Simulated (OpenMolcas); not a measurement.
# A workflow on Si2H4ClF (SMILES F[SiH]([SiH3])Cl), part 2 of 3

OpenMolcas 26.06. The steps go on from the part before.

## (5) The energy along one coordinate at SC-NEVPT2(2,2)/ANO-R1 (sfX2C, RICD fitting, pt2 variant SC-NEVPT2) (run 4)

Contents of step4.inp:

```
>>> COPY $CurrDir/step2.RasOrb $Project.RasOrb
>>> ForEach K in (1, 2, 3, 4, 5, 6, 7, 8, 9)
&GATEWAY
Coord=$CurrDir/point$K.xyz
Basis=ANO-R1
Group=NoSym
RICD
&SEWARD
&RASSCF
FileOrb=$Project.RasOrb
Spin=1
Nactel=2 0 0
Inactive=28
Ras2=2
OrbListing=Nothing
OrbAppear=Compact
&CASPT2
SC-NEVPT2
Frozen=16
>>> EndDo
```

The run is started by

```bash
$ export MOLCAS_MEM=1860
$ pymolcas step4.inp > step4.log
```

Standard output:

```text
--- Start Module: gateway ---

                                              &GATEWAY

                       available to each process: 1.9 GB of memory, 1 thread

++    Symmetry information:
      ---------------------

                    Character Table for C1

                             E
                    a        1  x, y, xy, Rz, z, xz, Ry, yz, Rx, I
--

++    Basis set information:
      ----------------------

      Basis set label: F.ANO-R...3S2P1D.

      Electronic valence basis set:
      ------------------
      Associated Effective Charge   9.000000 au
      Associated Actual Charge      9.000000 au
      Nuclear Model: Finite nucleus - Gaussian distribution
        Gaussian exponent, Xi/bohr**(-2):  5.35469E+08

      Shell  nPrim  nBasis  Cartesian Spherical Contaminant
         s      13       3        X
         p       8       2        X
         d       4       1                 X

      Basis set label: SI.ANO-R...4S3P1D.

      Electronic valence basis set:
      ------------------
      Associated Effective Charge  14.000000 au
      Associated Actual Charge     14.000000 au
      Nuclear Model: Finite nucleus - Gaussian distribution
        Gaussian exponent, Xi/bohr**(-2):  4.34677E+08

      Shell  nPrim  nBasis  Cartesian Spherical Contaminant
         s      16       4        X
         p      11       3        X
         d       7       1                 X

      Basis set label: CL.ANO-R...4S3P1D.

      Electronic valence basis set:
      ------------------
      Associated Effective Charge  17.000000 au
      Associated Actual Charge     17.000000 au
      Nuclear Model: Finite nucleus - Gaussian distribution
        Gaussian exponent, Xi/bohr**(-2):  3.84638E+08

      Shell  nPrim  nBasis  Cartesian Spherical Contaminant
         s      17       4        X
         p      11       3        X
         d       7       1                 X

      Basis set label: H.ANO-R...2S1P.

      Electronic valence basis set:
      ------------------
      Associated Effective Charge   1.000000 au
      Associated Actual Charge      1.000000 au
      Nuclear Model: Finite nucleus - Gaussian distribution
        Gaussian exponent, Xi/bohr**(-2):  2.12482E+09

      Shell  nPrim  nBasis  Cartesian Spherical Contaminant
         s       7       2        X
         p       4       1        X
--

++    Molecular structure info:
      -------------------------

                    ************************************************
                    **** Cartesian Coordinates / bohr, angstrom ****
                    ************************************************

     Center  Label                x              y              z                     x              y              z
        1      F1              -2.326062       3.554934       0.167485             -1.230899       1.881190       0.088629
        2      SI2             -0.538192       1.695443      -1.398909             -0.284799       0.897190      -0.740271
        3      SI3              1.203946      -1.339079       1.301509              0.637101      -0.708610       0.688729
[... 4 lines of this table left out ...]
        8      H8              -0.866438      -2.815144       2.488824             -0.458499      -1.489710       1.317029

                    ***************************************
                    *    InterNuclear Distances / bohr    *
                    ***************************************

               1 F1            2 SI2           3 SI3           4 CL4           5 H5            6 H6
    1 F1       0.000000
    2 SI2      3.017909        0.000000
    3 SI3      6.139897        4.419913        0.000000
    4 CL4      5.592959        3.871564        6.757425        0.000000
    5 H5       4.465469        2.519005        5.952147        5.208597        0.000000
    6 H6       6.981904        5.994954        2.809096        9.154752        6.928257        0.000000
    7 H7       8.386024        5.934694        2.807979        7.367907        6.840828        4.586880
    8 H8       6.935201        5.963859        2.806238        7.331147        8.093989        4.597054

               7 H7            8 H8
    7 H7       0.000000
    8 H8       4.595057        0.000000

                    *******************************************
                    *    InterNuclear Distances / angstrom    *
                    *******************************************

               1 F1            2 SI2           3 SI3           4 CL4           5 H5            6 H6
    1 F1       0.000000
    2 SI2      1.597009        0.000000
    3 SI3      3.249093        2.338917        0.000000
    4 CL4      2.959667        2.048743        3.575875        0.000000
    5 H5       2.363024        1.333000        3.149741        2.756271        0.000000
    6 H6       3.694664        3.172393        1.486510        4.844486        3.666276        0.000000
    7 H7       4.437693        3.140505        1.485918        3.898929        3.620010        2.427272
    8 H8       3.669950        3.155938        1.484997        3.879476        4.283155        2.432656

               7 H7            8 H8
    7 H7       0.000000
    8 H8       2.431599        0.000000

                    **************************************
                    *    Valence Bond Angles / degree    *
                    **************************************
                          Atom centers                 Phi
                      6 H6       3 SI3      7 H7       109.49
                      6 H6       3 SI3      8 H8       109.90
                      7 H7       3 SI3      8 H8       109.86
--

[... 127 lines left out ...]
                                         RASSCF iterations: Energy and convergence statistics
[... 23 lines left out ...]
      conf/sym  11     Coeff  Weight
[... 24 lines left out ...]
      Final state energy(ies):
[... 92 lines left out ...]
      Spin density orbitals for root   1 are written to the SPDORB.1 file
[... 93 lines left out ...]
      Reference energy:       -1142.0196272055
[... 16 lines left out ...]
      Total energy:           -1142.5230318644
[... 296 lines left out ...]
      Convergence after 10 iterations
[... 16 lines left out ...]
      Natural orbitals and occupation numbers for root  1
[... 23 lines left out ...]
::    RASSCF root number  1 Total energy:  -1142.02957077
[... 101 lines left out ...]
 ###    WARNING: User changed nr of frozen orbitals.                         ###
[... 84 lines left out ...]
      Total energy:           -1142.5329957553
[... 15 lines left out ...]
      Reference weight:           0.85215
[... 302 lines left out ...]
      Note: transformation to natural orbitals
[... 12 lines left out ...]
      *                                                    Final results                                                     *
[... 20 lines left out ...]
      Von Neumann Entropy (Root   1) =  0.10170
[... 146 lines left out ...]
      Imaginary shift                            0.00
[... 40 lines left out ...]
      Reference weight:           0.85151
[... 27 lines left out ...]
::    SC-NEVPT2 Root  1     Total energy:  -1142.52754391
[... 292 lines left out ...]
      printout of CI-coefficients larger than  0.05 for root  1
[... 12 lines left out ...]
++    Final optimization conditions:
[... 46 lines left out ...]
      Dipole Moment (debye):
[... 134 lines left out ...]
 Compute H0 matrices for state    1
[... 29 lines left out ...]
  FINAL SC-NEVPT2 RESULT:
[... 221 lines left out ...]
      Nuclear repulsion energy =  273.45979741
[... 91 lines left out ...]
      energy=   -1141.969658
[... 15 lines left out ...]
      RASSCF energy for state  1                  -1141.96965767
[... 105 lines left out ...]
      Natural orbitals for root   1 are written to the RASORB.1 file
[... 92 lines left out ...]
  FINAL PC-NEVPT2 RESULT:
[... 15 lines left out ...]
      Reference energy:       -1141.9696576664
[... 288 lines left out ...]
                                         RASSCF iterations: Energy and convergence statistics
[... 23 lines left out ...]
      conf/sym  11     Coeff  Weight
[... 24 lines left out ...]
      Final state energy(ies):
[... 96 lines left out ...]
      Spin density orbitals for root   1 are written to the SPDORB.1 file
[... 93 lines left out ...]
      Reference energy:       -1141.9344080233
[... 16 lines left out ...]
      Total energy:           -1142.4373747983
[... 296 lines left out ...]
      Convergence after 10 iterations
[... 16 lines left out ...]
      Natural orbitals and occupation numbers for root  1
[... 23 lines left out ...]
::    RASSCF root number  1 Total energy:  -1141.90821820
[... 105 lines left out ...]
 ###    WARNING: User changed nr of frozen orbitals.                         ###
[... 84 lines left out ...]
      Total energy:           -1142.4103897494
[... 15 lines left out ...]
      Reference weight:           0.84873
[... 302 lines left out ...]
      Note: transformation to natural orbitals
[... 12 lines left out ...]
      *                                                    Final results                                                     *
[... 20 lines left out ...]
      Von Neumann Entropy (Root   1) =  0.91786
[... 150 lines left out ...]
      Imaginary shift                            0.00
[... 40 lines left out ...]
      Reference weight:           0.84882
[... 27 lines left out ...]
::    SC-NEVPT2 Root  1     Total energy:  -1142.39557831
[... 291 lines left out ...]
      printout of CI-coefficients larger than  0.05 for root  1
[... 12 lines left out ...]
++    Final optimization conditions:
[... 46 lines left out ...]
      Dipole Moment (debye):
[... 20 lines left out ...]
      LoProp Charges per center

                   F1       SI2      SI3      CL4      H5       H6       H7       H8
      Nuclear      9.0000  14.0000  14.0000  17.0000   1.0000   1.0000   1.0000   1.0000
      Electronic  -9.4686 -13.2876 -13.8008 -17.2655  -1.0059  -1.0587  -1.0566  -1.0563

      Total       -0.4686   0.7124   0.1992  -0.2655  -0.0059  -0.0587  -0.0566  -0.0563
--

      Natural Bond Order analysis for root number:  1

++    Natural Bond Order analysis
      ---------------------------
      Based on LoProp computed density
      -------------------------------------------------------------------------------------
      Atom A       Atom B       Bond Order | Atom A       Atom B       Bond Order
        SI3          H6             0.799  |   SI3          H7             0.799
        SI3          H8             0.796  |
      -------------------------------------------------------------------------------------
      NBO located      4.788 electrons involved in    3 bonds.
      NBO located      1.000 non-bonded electrons on atom F1
      NBO located      0.997 non-bonded electrons on atom SI2
      NBO located      1.000 non-bonded electrons on atom SI2
      NBO located      0.999 non-bonded electrons on atom SI2
      NBO located      0.999 non-bonded electrons on atom SI2
      NBO located      0.999 non-bonded electrons on atom SI2
      NBO located      0.975 non-bonded electrons on atom SI3
      NBO located      1.000 non-bonded electrons on atom SI3
      NBO located      0.999 non-bonded electrons on atom SI3
      NBO located      0.992 non-bonded electrons on atom SI3
      NBO located      0.993 non-bonded electrons on atom SI3
      NBO located      0.998 non-bonded electrons on atom CL4
      NBO located      1.000 non-bonded electrons on atom CL4
      NBO located      1.000 non-bonded electrons on atom CL4
      NBO located      1.000 non-bonded electrons on atom CL4
      NBO located      1.000 non-bonded electrons on atom CL4
      The remaining   10.549 electrons are to be considered as diffuse
--

--

      Average orbitals are written to the RASORB file
      Natural orbitals for root   1 are written to the RASORB.1 file
      Spin density orbitals for root   1 are written to the SPDORB.1 file

--- Stop Module: rasscf /rc=_RC_ALL_IS_WELL_ ---
--- Module rasscf spent 5 seconds ---

--- Start Module: caspt2 ---

                                              &CASPT2

                       available to each process: 1.9 GB of memory, 1 thread

 ###############################################################################
 ###    WARNING: User changed nr of frozen orbitals.                         ###
 ###############################################################################

++    Wave function specifications:
      -----------------------------

      Number of closed shell electrons          24
      Number of electrons in active shells       2
      Max number of holes in RAS1 space          0
      Max number of electrons in RAS3 space      0
      Number of inactive orbitals               12
      Number of active orbitals                  2
      Number of secondary orbitals              58
      Spin quantum number                      0.0
      State symmetry                             1
      Number of CSFs                             3
      Number of CASSCF root(s) available         1
      NEVPT2 state passed to geometry opt.       1
      A file JOBMIX will be created
      This is a CASSCF or RASSCF reference function
--

++    Orbital specifications:
      -----------------------

      Symmetry species                           1
                                                 a
      Frozen orbitals                           16
      Inactive orbitals                         12
      Active orbitals                            2
      Secondary orbitals                        58
      Deleted orbitals                           0
      Number of basis functions                 88
--

++    NEVPT2 specifications:
      ----------------------

      Type of calculation                        SS-NEVPT2
      Internal contraction for energies          partially and strongly contracted
                                                 (PC-NEVPT2 and SC-NEVPT2)
      Denominator threshold for SC-NEVPT2        1.00E-09
      Fock operator                              state-specific
      0th-order Hamiltonian                      DYALL
      IPEA shift                                 0.00
      Real shift                                 0.00
      Imaginary shift                            0.00
      The input orbitals will be transformed to quasi-canonical
--

--------------------------------------------------------------------------------
 Estimated memory requirements:
  POLY3 :                   250070
  RHS:                      537652
  SIGMA :                   516916
  PRPCTL:                        0
 Available workspace:    232486362

++ NEVPT2 computation for group   1

********************************************************************************
 Multi-State initialization phase begins for group   1
--------------------------------------------------------------------------------
********************************************************************************
 Compute H0 matrices for state    1
--------------------------------------------------------------------------------
--------------------------------------------------------------------------------
 H0 matrices have been computed.

********************************************************************************
  NEVPT2 EQUATION SOLUTION
--------------------------------------------------------------------------------

  Total nr of NEVPT2 parameters:
   Before reduction:      353210
   After  reduction:      344709

 Variance of |WF0>:       1.8424981376
-----------------------------------------------------------------------------------------------------------------------------

  FINAL PC-NEVPT2 RESULT:

      Reference energy:       -1141.8903110033
      E2 (Non-variational):      -0.5006136513
      E2 (Variational):          -0.5006136513
      Total energy:           -1142.3909246546
      Residual norm:              0.0000000000
      Reference weight:           0.84903

      Contributions to the PC-NEVPT2 correlation energy
      Active & Virtual Only:         -0.0000425580
      One Inactive Excited:          -0.0229743510
      Two Inactive Excited:          -0.4775967423

  FINAL SC-NEVPT2 RESULT:

      Reference energy:       -1141.8903110033
      E2 (Non-variational):      -0.5006058404
      E2 (Variational):          -0.5006058404
      Total energy:           -1142.3909168437
      Residual norm:              0.0000000000
      Reference weight:           0.84905

      Contributions to the SC-NEVPT2 correlation energy
      Active & Virtual only:         -0.0000425917
      One Inactive Excited:          -0.0229667608
      Two Inactive Excited:          -0.4775964878

   (Skip denominator check etc. with SC-NEVPT2 wavefunction)

   (Skipping property calculation,
    use PROP keyword to activate)
--

  Total SC-NEVPT2 energies:
::    SC-NEVPT2 Root  1     Total energy:  -1142.39091684

  A NEW JOBIPH FILE NAMED 'JOBMIX' IS PREPARED.
********************************************************************************
--- Stop Module: caspt2 /rc=_RC_ALL_IS_WELL_ ---

>>> END FOREACH

.##################.
.# Happy landing! #.
.##################.

    Timing: Wall=104.04 User=97.54 System=6.35
```

It took 1.8 min on 1 thread of Intel Xeon Platinum 8259CL at 2.50GHz (Skylake/Cascade Lake), shared host; peak memory 0.09 GiB.

The scan, from its lowest point:

| H5–Si2 (Å) | energy (kJ/mol) |
| --- | --- |
| 1.333 | 26.1 |
| 1.481 | 0.0 |
| 1.630 | 14.3 |
| 1.852 | 69.2 |
| 2.148 | 157.3 |
| 2.518 | 251.0 |
| 2.963 | 321.9 |
| 3.555 | 360.7 |
| 4.444 | 373.0 |

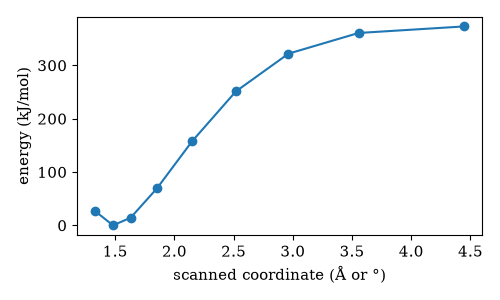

Energy along the scan.

[end of part 2 of 3]
